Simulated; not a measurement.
**Run report: Sc$_{2}$C$_{3}$, geometry relaxation (part 1 of 2)**

The run: geometry relaxation of Sc$_{2}$C$_{3}$ (5 atoms in the cell). Method and program: DFT PBE, scalar-relativistic, plane waves, PAW, no spin polarisation.

The structure was made by a generator, so it may or may not be a known phase.

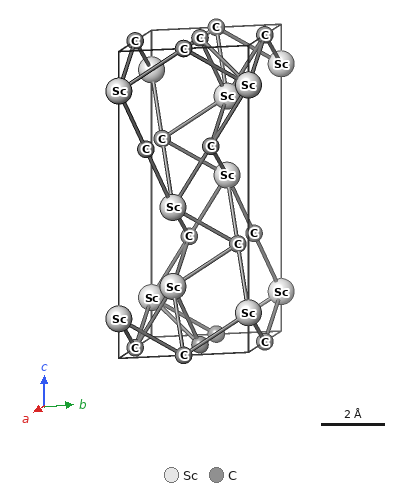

*The structure as given in the input (ball-and-stick view of the cell 3 times as large as that of the calculation, set on its symmetry axes, seen slightly off an axis). An atom can appear more than once, as a periodic image.*

## The input
```yaml
crystal:
  lattice:
    - [2.1600485826, 1.2471046306, 3.3210381844]
    - [-2.1600485826, 1.2471046306, 3.3210381844]
    - [0.0, -2.4942092612, 3.3210381844]
  atoms:
    - { symbol: Sc, position: [0.1288591902, 0.1288591902, 0.1288591902] }
    - { symbol: Sc, position: [0.8711408098, 0.8711408098, 0.8711408098] }
    - { symbol: C, position: [0.5, 0.5, 0.0] }
    - { symbol: C, position: [0.0, 0.5, 0.5] }
    - { symbol: C, position: [0.5, 0.0, 0.5] }
basis:
  ecutwfc: 420
kpoints:
  mp_grid: { grid: [12, 12, 12] }
hamiltonian:
  xc: pbe
scf:
  occupations: { method: gaussian, width: 0.1 }
output:
  forces: true
  stress: true
  eigenvalues: true
  write_density: true
  write_potential: true
  elf: true
  volumetric_format: npy
relax:
  adjacent_minimum: "off"
  f_tol: 0.01
  max_steps: 80
  cell: { stress_tol: 0.05 }
```

Machine: 1 thread of Intel Xeon @ 2.70GHz, 189 GiB of memory available, shared host.

Launch command:
```bash
dft run input.yaml --threads 1 --pin off --max-ram 2560MiB --backend cpu --events-out ev --progress --plain --runs-dir out
```

## What the program printed
```
Engine: dft, x86_64-unknown-linux-gnu
Pseudopotentials: kind: paw
Pseudopotential: Sc, paw, valence charge 11, recommended cutoff 420 eV (normal), Sc.paw
Pseudopotential: C, paw, valence charge 4, recommended cutoff 420 eV (normal), C.paw
Functional definition: PBE
  parameter kappa = 0.804
  parameter beta = 0.06672455060314922
  exchange = pbe_x(kappa = kappa, mu = beta*pi^2/3)
  correlation = pbe_c(beta = beta)
Crystal: 5 atoms, lattice volume = 53.677 Å³
Basis set: ecut = 420 eV, 1031 PW (Γ), exchange–correlation on 60×60×60 points (8 copies of the dense FFT grid, shifted against one another)
Bands: 22, of which v1, the nominal top of the filled ones, is band 17 counted from 1 (16 counted from 0)
Symmetry: 12 space group operations
Space group: R-3m (ITA 166), of the structure as read, at distance tolerance 3.8e-5 Å
k-points: 189 of 1728
Non-local potential: Sc, projectors of the file, l = 0: 3, l = 1: 2, l = 2: 3, l = 3: 1
Non-local potential: C, projectors of the file, l = 0: 2, l = 1: 2, l = 2: 1
PAW form: soft (Blöchl's): semilocal exchange-correlation on the pseudo side does not see the compensation charge
PAW one-centre angular grid: Sc, 590 points (default); XC on 64 Gauss nodes
PAW one-centre angular grid: C, 110 points (default); XC on 64 Gauss nodes
Initial density: superposition of atomic densities (neutral atoms: chi_scale 0, normalization atom), corrected by the library's trained network
Initial wavefunctions: pseudopotential atomic-orbital guess
Functional: x = pbe(κ = 0.804, μ = 0.2195149727645171), c = pbe(β = 0.06672455060314922)
SCF iter   1: F=—  HF=-5018.765797 eV  |F-HF|=—  |Δ(HF+E_count)|=         —  Δρ=4.20e-3  dr2=4.98e-3  ethr=1.77e-3  ⟨swp⟩=4.1  Hψ=17363  notcnv=0
preconditioner: auto → Kerker (q_TF=auto, 2.528 Å⁻¹)  [metal: Δε(μ)=0.009 eV  Ē_g=7.180 eV  σ=0.100 eV  W_gap=0.05  n_scr=14 (ndim 8)  ℏωp=21.5 eV  f_vac=0.000  D(μ)=0.70/eV (n_scr^D=0)]
SCF iter   2: F=—  HF=-5018.765840 eV  |F-HF|=—  |Δ(HF+E_count)|=   4.34e-5  Δρ=2.43e-3  dr2=1.75e-3  ethr=1.47e-5  ⟨swp⟩=1.6  Hψ=6051  notcnv=0
SCF iter   3: F=—  HF=-5018.766306 eV  |F-HF|=—  |Δ(HF+E_count)|=   4.66e-4  Δρ=3.78e-4  dr2=7.57e-5  ethr=5.16e-6  ⟨swp⟩=2.7  Hψ=6851  notcnv=0
SCF iter   4: F=—  HF=-5018.766332 eV  |F-HF|=—  |Δ(HF+E_count)|=   2.58e-5  Δρ=1.55e-4  dr2=1.09e-5  ethr=2.23e-7  ⟨swp⟩=2.1  Hψ=5368  notcnv=0
SCF iter   5: F=—  HF=-5018.766339 eV  |F-HF|=—  |Δ(HF+E_count)|=   6.95e-6  Δρ=4.22e-5  dr2=1.64e-6  ethr=3.20e-8  ⟨swp⟩=2.0  Hψ=5661  notcnv=0
SCF iter   6: F=—  HF=-5018.766340 eV  |F-HF|=—  |Δ(HF+E_count)|=   5.95e-7  Δρ=1.35e-5  dr2=1.62e-7  ethr=4.84e-9  ⟨swp⟩=2.0  Hψ=5689  notcnv=0
SCF iter   7: F=-5018.766340 eV  HF=-5018.766340 eV  |F-HF|=8.74e-10  |Δ(HF+E_count)|=   9.89e-9  Δρ=3.49e-6  dr2=5.99e-9  ethr=2.94e-10  ⟨swp⟩=9.4  Hψ=24757  notcnv=0
SCF 1 converged in 7 iterations: F = -5018.766340 eV  dr2 = 5.99e-9
  greatest PAW one-centre occupation: 0.998 electrons in one spin orbital (limit 2), on the Sc atom at site 1 (counted from 0), in its partial waves of l = 0
relax step   1: F+E_penalty+E_count = -5018.76633978 eV  Δ(F+E_penalty+E_count) = +0.000e0 eV  max|allowed force component| = 2.778e-2 eV/Å  Δτ_max = 0.0000 Å  P = -0.599 GPa  Ω = 53.677 Å³  (7 SCF iters, dr2 threshold 1.00e-7 eV, accepted)
Crystal: 5 atoms, lattice volume = 53.493 Å³
Basis set: ecut = 420 eV, 1019 PW (Γ), exchange–correlation on 60×60×60 points (8 copies of the dense FFT grid, shifted against one another)
Initial density: handed on by an earlier stage of this run
Initial wavefunctions: those handed on with the density
iter 1 solved again at ethr=2.36e-7 eV; its pass at ethr=3.10e-3 eV (dr2=8.02e-5 eV) is discarded
SCF iter   1: F=—  HF=-5018.767570 eV  |F-HF|=—  |Δ(HF+E_count)|=         —  Δρ=3.91e-4  dr2=8.09e-5  ethr=2.36e-7  ⟨swp⟩=2.2  Hψ=24769  notcnv=0
preconditioner: auto → Kerker (q_TF=auto, 2.530 Å⁻¹)  [metal: Δε(μ)=0.006 eV  Ē_g=7.195 eV  σ=0.100 eV  W_gap=0.03  n_scr=14 (ndim 8)  ℏωp=21.5 eV  f_vac=0.000  D(μ)=0.71/eV (n_scr^D=0)]
SCF iter   2: F=—  HF=-5018.767557 eV  |F-HF|=—  |Δ(HF+E_count)|=   1.30e-5  Δρ=2.22e-4  dr2=2.20e-5  ethr=2.36e-7  ⟨swp⟩=1.9  Hψ=4659  notcnv=0
SCF iter   3: F=—  HF=-5018.767552 eV  |F-HF|=—  |Δ(HF+E_count)|=   5.29e-6  Δρ=6.93e-5  dr2=4.66e-6  ethr=6.46e-8  ⟨swp⟩=2.1  Hψ=5882  notcnv=0
SCF iter   4: F=-5018.767551 eV  HF=-5018.767551 eV  |F-HF|=1.93e-9  |Δ(HF+E_count)|=   7.26e-7  Δρ=2.17e-5  dr2=3.29e-7  ethr=1.47e-9  ⟨swp⟩=6.7  Hψ=26011  notcnv=0
SCF 2 converged in 4 iterations: F = -5018.767551 eV  dr2 = 3.29e-7
relax step   2: F+E_penalty+E_count = -5018.76755129 eV  Δ(F+E_penalty+E_count) = -1.212e-3 eV  max|allowed force component| = 4.275e-2 eV/Å  Δτ_max = 0.0012 Å  P = -0.181 GPa  Ω = 53.493 Å³  energy of the carried Pulay correction = +3.175e-4 eV  (4 SCF iters, dr2 threshold 5.00e-7 eV, accepted)
Crystal: 5 atoms, lattice volume = 53.403 Å³
iter 1 solved again at ethr=9.39e-7 eV; its pass at ethr=3.10e-3 eV (dr2=3.19e-4 eV) is discarded
SCF iter   1: F=—  HF=-5018.768138 eV  |F-HF|=—  |Δ(HF+E_count)|=         —  Δρ=7.82e-4  dr2=3.20e-4  ethr=9.39e-7  ⟨swp⟩=2.0  Hψ=24639  notcnv=0
preconditioner: auto → Kerker (q_TF=auto, 2.531 Å⁻¹)  [metal: Δε(μ)=0.009 eV  Ē_g=7.207 eV  σ=0.100 eV  W_gap=0.05  n_scr=14 (ndim 8)  ℏωp=21.6 eV  f_vac=0.000  D(μ)=0.73/eV (n_scr^D=0)]
SCF iter   2: F=—  HF=-5018.768071 eV  |F-HF|=—  |Δ(HF+E_count)|=   6.70e-5  Δρ=4.49e-4  dr2=1.14e-4  ethr=9.39e-7  ⟨swp⟩=1.0  Hψ=4160  notcnv=0
SCF iter   3: F=—  HF=-5018.768033 eV  |F-HF|=—  |Δ(HF+E_count)|=   3.79e-5  Δρ=1.40e-4  dr2=1.75e-5  ethr=3.34e-7  ⟨swp⟩=2.1  Hψ=5817  notcnv=0
SCF iter   4: F=—  HF=-5018.768029 eV  |F-HF|=—  |Δ(HF+E_count)|=   3.72e-6  Δρ=4.67e-5  dr2=8.97e-7  ethr=5.16e-8  ⟨swp⟩=2.2  Hψ=5477  notcnv=0
SCF iter   5: F=-5018.768029 eV  HF=-5018.768029 eV  |F-HF|=6.19e-9  |Δ(HF+E_count)|=   1.65e-8  Δρ=7.27e-6  dr2=4.30e-8  ethr=6.13e-10  ⟨swp⟩=9.0  Hψ=28223  notcnv=0
SCF 3 converged in 5 iterations: F = -5018.768029 eV  dr2 = 4.30e-8
relax step   3: F+E_penalty+E_count = -5018.76802918 eV  Δ(F+E_penalty+E_count) = -4.779e-4 eV  max|allowed force component| = 1.496e-3 eV/Å  Δτ_max = 0.0048 Å  P = -0.114 GPa  Ω = 53.403 Å³  energy of the carried Pulay correction = +4.730e-4 eV  (5 SCF iters, dr2 threshold 2.08e-7 eV, accepted)
Crystal: 5 atoms, lattice volume = 53.343 Å³
iter 1 solved again at ethr=4.26e-8 eV; its pass at ethr=3.10e-3 eV (dr2=1.45e-5 eV) is discarded
SCF iter   1: F=—  HF=-5018.768156 eV  |F-HF|=—  |Δ(HF+E_count)|=         —  Δρ=2.01e-4  dr2=1.49e-5  ethr=4.26e-8  ⟨swp⟩=2.1  Hψ=24346  notcnv=0
preconditioner: auto → Kerker (q_TF=auto, 2.531 Å⁻¹)  [metal: Δε(μ)=0.010 eV  Ē_g=7.214 eV  σ=0.100 eV  W_gap=0.06  n_scr=14 (ndim 8)  ℏωp=21.6 eV  f_vac=0.000  D(μ)=0.73/eV (n_scr^D=0)]
SCF iter   2: F=—  HF=-5018.768153 eV  |F-HF|=—  |Δ(HF+E_count)|=   2.56e-6  Δρ=1.10e-4  dr2=5.41e-6  ethr=4.26e-8  ⟨swp⟩=1.0  Hψ=4158  notcnv=0
SCF iter   3: F=—  HF=-5018.768151 eV  |F-HF|=—  |Δ(HF+E_count)|=   1.66e-6  Δρ=2.67e-5  dr2=4.89e-7  ethr=1.59e-8  ⟨swp⟩=2.2  Hψ=5851  notcnv=0
SCF iter   4: F=-5018.768151 eV  HF=-5018.768151 eV  |F-HF|=1.75e-8  |Δ(HF+E_count)|=   7.29e-8  Δρ=1.09e-5  dr2=8.45e-8  ethr=4.93e-10  ⟨swp⟩=8.9  Hψ=27082  notcnv=0
SCF 4 converged in 4 iterations: F = -5018.768151 eV  dr2 = 8.45e-8
relax step   4: F+E_penalty+E_count = -5018.76815123 eV  Δ(F+E_penalty+E_count) = -1.220e-4 eV  max|allowed force component| = 3.924e-3 eV/Å  Δτ_max = 0.0003 Å  P = +0.097 GPa  Ω = 53.343 Å³  energy of the carried Pulay correction = +5.770e-4 eV  (4 SCF iters, dr2 threshold 1.68e-7 eV, accepted)
Crystal: 5 atoms, lattice volume = 53.376 Å³
iter 1 solved again at ethr=5.11e-9 eV; its pass at ethr=3.10e-3 eV (dr2=1.74e-6 eV) is discarded
SCF iter   1: F=—  HF=-5018.768108 eV  |F-HF|=—  |Δ(HF+E_count)|=         —  Δρ=6.21e-5  dr2=1.70e-6  ethr=5.11e-9  ⟨swp⟩=2.0  Hψ=24344  notcnv=0
preconditioner: auto → Kerker (q_TF=auto, 2.531 Å⁻¹)  [metal: Δε(μ)=0.010 eV  Ē_g=7.211 eV  σ=0.100 eV  W_gap=0.06  n_scr=14 (ndim 8)  ℏωp=21.6 eV  f_vac=0.000  D(μ)=0.73/eV (n_scr^D=0)]
SCF iter   2: F=—  HF=-5018.768108 eV  |F-HF|=—  |Δ(HF+E_count)|=   4.35e-7  Δρ=3.42e-5  dr2=6.00e-7  ethr=5.01e-9  ⟨swp⟩=1.0  Hψ=4159  notcnv=0
SCF iter   3: F=-5018.768108 eV  HF=-5018.768108 eV  |F-HF|=7.97e-9  |Δ(HF+E_count)|=   1.90e-7  Δρ=5.46e-6  dr2=2.39e-8  ethr=2.07e-10  ⟨swp⟩=6.0  Hψ=25602  notcnv=0
SCF 5 converged in 3 iterations: F = -5018.768108 eV  dr2 = 2.39e-8
relax step   5: F+E_penalty+E_count = -5018.76810828 eV  Δ(F+E_penalty+E_count) = +4.295e-5 eV  max|allowed force component| = 2.348e-5 eV/Å  Δτ_max = 0.0002 Å  P = -0.001 GPa  Ω = 53.376 Å³  energy of the carried Pulay correction = +5.208e-4 eV  (3 SCF iters, dr2 threshold 7.04e-8 eV, accepted)
Initial wavefunctions: pseudopotential atomic-orbital guess (no wavefunctions were taken with the density)
iter 1 solved again at ethr=1.60e-7 eV; its pass at ethr=3.10e-3 eV (dr2=5.45e-5 eV) is discarded
SCF iter   1: F=—  HF=-5018.767680 eV  |F-HF|=—  |Δ(HF+E_count)|=         —  Δρ=2.60e-5  dr2=7.66e-8  ethr=1.60e-7  ⟨swp⟩=3.1  Hψ=26640  notcnv=0
SCF iter   2: F=—  HF=-5018.767680 eV  |F-HF|=—  |Δ(HF+E_count)|=   2.42e-7  Δρ=1.37e-5  dr2=2.55e-8  ethr=2.25e-10  ⟨swp⟩=2.1  Hψ=6900  notcnv=0
SCF iter   3: F=—  HF=-5018.767680 eV  |F-HF|=—  |Δ(HF+E_count)|=   4.65e-8  Δρ=2.83e-6  dr2=3.54e-9  ethr=7.49e-11  ⟨swp⟩=2.0  Hψ=5856  notcnv=0
SCF iter   4: F=—  HF=-5018.767680 eV  |F-HF|=—  |Δ(HF+E_count)|=  6.15e-10  Δρ=9.28e-7  dr2=6.03e-10  ethr=1.04e-11  ⟨swp⟩=2.0  Hψ=5849  notcnv=0
SCF iter   5: F=-5018.767680 eV  HF=-5018.767680 eV  |F-HF|=9.09e-13  |Δ(HF+E_count)|=  1.38e-10  Δρ=1.95e-7  dr2=2.55e-11  ethr=1.00e-12  ⟨swp⟩=4.2  Hψ=20248  notcnv=0
SCF 6 converged in 5 iterations: F = -5018.767680 eV  dr2 = 2.55e-11
relax step   6: F+E_penalty+E_count = -5018.76768025 eV  Δ(F+E_penalty+E_count) = +4.280e-4 eV  max|allowed force component| = 9.248e-5 eV/Å  Δτ_max = 0.0000 Å  P = -0.014 GPa  Ω = 53.376 Å³  stress off target by 3.95e-2 GPa  SCF on the basis re-selected at this cell (its energy is not comparable with the rows above)  (5 SCF iters)
```

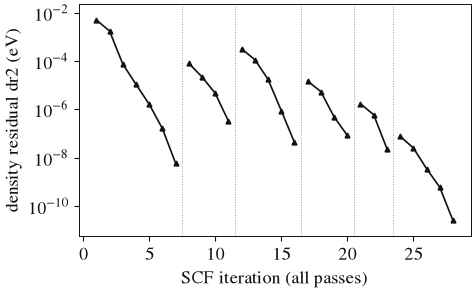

*Convergence of the self-consistent field: density residual dr2 against the SCF iteration. The dotted lines part the SCF passes of the relaxation: geometry steps, rejected trials and re-solves on a re-selected basis.*

The 6 passes take 3 to 7 iterations each, 28 in all.

The PBE cell relaxation behind this (5 atoms in its input) took 90 s (wall time) on one thread of Intel Xeon at 2.7 GHz. The machine was shared, so the time is rough. The program was a development build.
